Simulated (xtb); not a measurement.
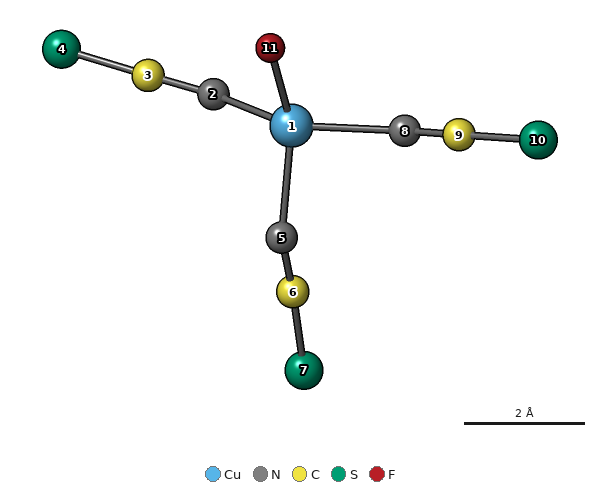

The input geometry (ball-and-stick view, seen at a tilt; atoms are numbered from 1 in the order of the input). Sticks mark near contacts.

C3CuFN3S3 (charge −2): energy and gradient calculation

- system: C3CuFN3S3, charge −2, multiplicity 2
- method: GFN2-xTB, GBSA solvent thf (xtb 6.7.1 later snapshot)

The geometry was optimised with GFN2-xTB.

Input (struc.xyz):
```
11

Cu    -0.002434    -0.585516     0.164041
N      1.810750    -0.593075    -0.465324
C      2.945492    -0.804495    -0.280908
S      4.518799    -1.044855    -0.169235
N      0.007956     1.284992     0.595645
C      0.012478     2.402552     0.249511
S      0.019224     3.961617    -0.083043
N     -1.819771    -0.576048    -0.452606
C     -2.955067    -0.778609    -0.261754
S     -4.529595    -1.006381    -0.140901
F     -0.007844    -2.260205     0.844565
```

File detailed.inp:
```
$gbsa
   gbsagrid=tight
$end
```

Machine: 1 thread of Arm Neoverse V2, 24 GiB of memory available, shared host.

Command:
```bash
xtb struc.xyz --input detailed.inp -c -2 -u 1 --gbsa thf --gfn2 --grad -P 1 | tee xtb.out
```

Log:
```
* xtb version 6.7.1
   ID    Z sym.   atoms
    1   29 Cu     1
    2    7 N      2, 5, 8
    3    6 C      3, 6, 9
    4   16 S      4, 7, 10
    5    9 F      11

           -------------------------------------------------
          |                Calculation Setup                |
           -------------------------------------------------

          program call               : xtb struc.xyz --input detailed.inp -c -2 -u 1 --gbsa thf --gfn2 --grad -P 1
          coordinate file            : struc.xyz
          omp threads                :                     1

           -------------------------------------------------
          |                 G F N 2 - x T B                 |
           -------------------------------------------------

      * Hamiltonian:
        H0-scaling (s, p, d)           1.850000    2.230000    2.230000
        zeta-weighting                 0.500000
      * Dispersion:
        s8                             2.700000
        a1                             0.520000
        a2                             5.000000
        s9                             5.000000
      * Repulsion:
        kExp                           1.500000    1.000000
        rExp                           1.000000
      * Coulomb:
        alpha                          2.000000
        third order                    shell-resolved
        anisotropic                    true
        a3                             3.000000
        a5                             4.000000
        cn-shift                       1.200000
        cn-exp                         4.000000
        max-rad                        5.000000

      * Solvation model:               GBSA
        Solvent                        thf
        Parameter file                 internal GFN2-xTB/GBSA
        Dielectric constant                7.6000E+00
        Reference state                gsolv [1 M gas/solution]
        Free energy shift                  3.3994E-03 Eh       2.1331E+00 kcal/mol
        Temperature                        2.9815E+02 K
        Density                            8.8300E-01 kg/L
        Solvent mass                       7.2106E+01 g/mol
        Interaction kernel             Still
        Born radius scaling (c1)           1.5128E+00
        Born radii integrator          GBOBC
        Born offset                        6.0704E-04 a0       1.1471E-03 AA
        H-bond correction              true
        Ion screening                  false
        Surface tension                    1.0000E-05 Eh       1.5569E+01 dyn/cm
        Grid points                               974 per atom

          ...................................................
          :                      SETUP                      :
          :.................................................:
          :  # basis functions                  68          :
          :  # atomic orbitals                  64          :
          :  # shells                           26          :
          :  # electrons                        65          :
          :  max. iterations                   250          :
          :  Hamiltonian                  GFN2-xTB          :
          :  restarted?                      false          :
          :  GBSA solvation                   true          :
          :  PC potential                    false          :
          :  electronic temp.          300.0000000     K    :
          :  accuracy                    1.0000000          :
          :  -> integral cutoff          0.2500000E+02      :
          :  -> integral neglect         0.1000000E-07      :
          :  -> SCF convergence          0.1000000E-05 Eh   :
          :  -> wf. convergence          0.1000000E-03 e    :
          :  Broyden damping             0.4000000          :
          :  net charge                         -2          :
          :  unpaired electrons                  1          :
          ...................................................

 iter      E             dE          RMSdq      gap      omega  full diag
   1    -34.4960942 -0.344961E+02  0.935E+00    4.39       0.0  T
   2    -34.6041960 -0.108102E+00  0.414E+00    3.43       1.0  T
   3    -34.6057034 -0.150747E-02  0.232E+00    3.47       1.0  T
   4    -34.6106890 -0.498560E-02  0.721E-01    3.21       1.0  T
   5    -34.6130871 -0.239803E-02  0.504E-01    3.32       1.0  T
   6    -34.6136457 -0.558617E-03  0.193E-01    3.26       1.0  T
   7    -34.6137369 -0.912067E-04  0.960E-02    3.28       1.0  T
   8    -34.6137321  0.477272E-05  0.551E-02    3.27       1.0  T
   9    -34.6137466 -0.145038E-04  0.164E-02    3.27       1.8  T
  10    -34.6137473 -0.623938E-06  0.773E-03    3.27       3.9  T
  11    -34.6137473 -0.196921E-07  0.356E-03    3.27       8.5  T
  12    -34.6137473 -0.156160E-07  0.250E-03    3.27      12.1  T
  13    -34.6137473  0.265542E-08  0.179E-03    3.27      16.8  T
  14    -34.6137473 -0.860400E-08  0.786E-04    3.27      38.4  T
  15    -34.6137473  0.872120E-10  0.645E-04    3.27      46.8  T

   *** convergence criteria satisfied after 15 iterations ***

         #    Occupation            Energy/Eh            Energy/eV
      -------------------------------------------------------------
         1        2.0000           -0.7030900             -19.1321
       ...           ...                  ...                  ...
        27        2.0000           -0.3495053              -9.5105
        28        2.0000           -0.3468873              -9.4393
        29        2.0000           -0.3461753              -9.4199
        30        2.0000           -0.3453309              -9.3969
        31        2.0000           -0.3424884              -9.3196
        32        2.0000           -0.3417717              -9.3001
        33        1.0000           -0.3088952              -8.4055 (HOMO)
        34                         -0.1887581              -5.1364 (LUMO)
        35                         -0.1865151              -5.0753
        36                         -0.1797428              -4.8911
        37                         -0.1782814              -4.8513
        38                         -0.1760081              -4.7894
       ...                                ...                  ...
        64                          1.2782115              34.7819
      -------------------------------------------------------------
                  HL-Gap            0.1201371 Eh            3.2691 eV
             Fermi-level           -0.2869824 Eh           -7.8092 eV

 SCC (total)                   0 d,  0 h,  0 min,  0.016 sec
 SCC setup                      ...        0 min,  0.000 sec (  2.291%)
 Dispersion                     ...        0 min,  0.000 sec (  0.333%)
 classical contributions        ...        0 min,  0.000 sec (  0.045%)
 integral evaluation            ...        0 min,  0.002 sec ( 11.773%)
 iterations                     ...        0 min,  0.010 sec ( 64.003%)
 molecular gradient             ...        0 min,  0.003 sec ( 20.069%)
 printout                       ...        0 min,  0.000 sec (  1.408%)

         :::::::::::::::::::::::::::::::::::::::::::::::::::::
         ::                     SUMMARY                     ::
         :::::::::::::::::::::::::::::::::::::::::::::::::::::
         :: total energy             -34.248234879084 Eh    ::
         :: w/o Gsasa/hb/shift       -34.231580726107 Eh    ::
         :: gradient norm              0.032490690442 Eh/a0 ::
         :: HOMO-LUMO gap              3.269096667496 eV    ::
         ::.................................................::
         :: SCC energy               -34.613763417181 Eh    ::
         :: -> isotropic ES            0.352538001787 Eh    ::
         :: -> anisotropic ES          0.003847822858 Eh    ::
         :: -> anisotropic XC          0.022669120580 Eh    ::
         :: -> dispersion             -0.013089093990 Eh    ::
         :: -> Gsolv                  -0.229025792599 Eh    ::
         ::    -> Gelec               -0.212371639622 Eh    ::
         ::    -> Gsasa               -0.020053518034 Eh    ::
         ::    -> Ghb                  0.000000000000 Eh    ::
         ::    -> Gshift               0.003399365057 Eh    ::
         :: repulsion energy           0.365528538097 Eh    ::
         :: add. restraining           0.000000000000 Eh    ::
         :: total charge              -1.999999999787 e     ::
         :::::::::::::::::::::::::::::::::::::::::::::::::::::

           -------------------------------------------------
          |                Property Printout                |
           -------------------------------------------------

    * Orbital Energies and Occupations

         #    Occupation            Energy/Eh            Energy/eV
      -------------------------------------------------------------
         1        2.0000           -0.7030900             -19.1321
       ...           ...                  ...                  ...
        21        2.0000           -0.3962556             -10.7827
        22        2.0000           -0.3945096             -10.7352
        23        2.0000           -0.3627346              -9.8705
        24        2.0000           -0.3587073              -9.7609
        25        2.0000           -0.3573025              -9.7227
        26        2.0000           -0.3518598              -9.5746
        27        2.0000           -0.3495053              -9.5105
        28        2.0000           -0.3468873              -9.4393
        29        2.0000           -0.3461753              -9.4199
        30        2.0000           -0.3453309              -9.3969
        31        2.0000           -0.3424884              -9.3196
        32        2.0000           -0.3417717              -9.3001
        33        1.0000           -0.3088952              -8.4055 (HOMO)
        34                         -0.1887581              -5.1364 (LUMO)
        35                         -0.1865151              -5.0753
        36                         -0.1797428              -4.8911
        37                         -0.1782814              -4.8513
        38                         -0.1760081              -4.7894
        39                         -0.1730367              -4.7086
        40                         -0.1193536              -3.2478
        41                         -0.1158741              -3.1531
        42                         -0.1150185              -3.1298
        43                          0.0305395               0.8310
        44                          0.0305449               0.8312
       ...                                ...                  ...
        64                          1.2782115              34.7819
      -------------------------------------------------------------
                  HL-Gap            0.1201371 Eh            3.2691 eV
             Fermi-level           -0.2869824 Eh           -7.8092 eV

     #   Z          covCN         q      C6AA      α(0)
     1  29          3.054     0.291   144.682    27.389
     2   7          1.715    -0.315    28.899     7.951
     3   6          1.888     0.179    26.834     8.366
     4  16          0.993    -0.446   158.845    21.317
     5   7          1.715    -0.317    28.963     7.959
     6   6          1.888     0.178    26.853     8.369
     7  16          0.993    -0.438   158.450    21.290
     8   7          1.715    -0.315    28.898     7.950
     9   6          1.888     0.179    26.834     8.366
    10  16          0.993    -0.446   158.845    21.317
    11   9          0.685    -0.551    15.600     4.663

 Mol. C6AA /au·bohr⁶  :       7176.800122
 Mol. C8AA /au·bohr⁸  :     296220.611926
 Mol. α(0) /au        :        144.938441

Wiberg/Mayer (AO) data.
largest (>0.10) Wiberg bond orders for each atom

 ---------------------------------------------------------------------------
     #   Z sym  total        # sym  WBO       # sym  WBO       # sym  WBO
 ---------------------------------------------------------------------------
     1  29      2.761 --    11      0.670     5      0.593     8      0.584
                             2      0.584
     2   7      3.351 --     3      2.364     1      0.584     4      0.342
     3   6      3.942 --     2      2.364     4      1.528
     4  16      1.948 --     3      1.528     2      0.342
     5   7      3.353 --     6      2.356     1      0.593     7      0.341
     6   6      3.942 --     5      2.356     7      1.533
     7  16      1.957 --     6      1.533     5      0.341
     8   7      3.351 --     9      2.364     1      0.584    10      0.342
     9   6      3.942 --     8      2.364    10      1.528
    10  16      1.948 --     9      1.528     8      0.342
    11   9      0.736 --     1      0.670
 ---------------------------------------------------------------------------

Topologies differ in total number of bonds
Writing topology from bond orders to xtbtopo.mol

molecular dipole:
                 x           y           z       tot (Debye)
 q only:        0.001       0.681      -0.370
   full:        0.001       0.444      -0.241       1.283
molecular quadrupole (traceless):
                xx          xy          yy          xz          yz          zz
 q only:      -42.514       0.149      -3.906       0.300       4.275      46.419
  q+dip:      -49.052       0.174      -4.224       0.343       4.536      53.277
   full:      -50.706       0.180      -4.361       0.356       4.983      55.066

           -------------------------------------------------
          | TOTAL ENERGY              -34.248234879084 Eh   |
          | GRADIENT NORM               0.032490690442 Eh/α |
          | HOMO-LUMO GAP               3.269096667496 eV   |
           -------------------------------------------------

------------------------------------------------------------------------
------------------------------------------------------------------------
 total:
 *  cpu-time:     0 d,  0 h,  0 min,  0.025 sec
 * ratio c/w:     1.000 speedup
 SCF:
 *  cpu-time:     0 d,  0 h,  0 min,  0.016 sec
 * ratio c/w:     0.999 speedup
```

Standard error:
```
normal termination of xtb
```

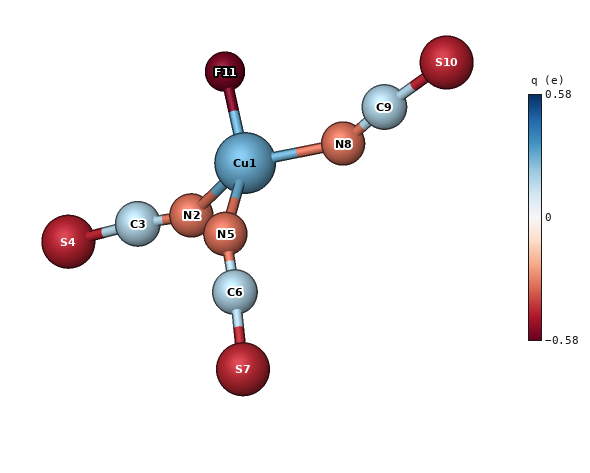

Mulliken charges, as the colour of each atom (ball-and-stick view, seen at a tilt; atoms are numbered from 1 in the order of the input). By element: Cu +0.29, N −0.32 to −0.31, C +0.18, S −0.45 to −0.44 and F −0.55 e.

Key numbers:

```csv
quantity,value
outcome,converged
electrons treated,65
total energy,−34.248235 hartree
dispersion energy,−0.013089 hartree
solvation energy,−0.229026 hartree
basis functions,68
largest force,0.733 eV/Å
peak memory,0.074 GiB
```

Notes:

Settings chosen away from the usual ones: method = gfn2-xtb; task = gradient; x = {"surface_grid": "tight"}; geo = {"prev": "A"}; sm = GBSA; solvent = thf. The record of the run, not the program, notes: no spin polarisation: high-spin states lie too high.
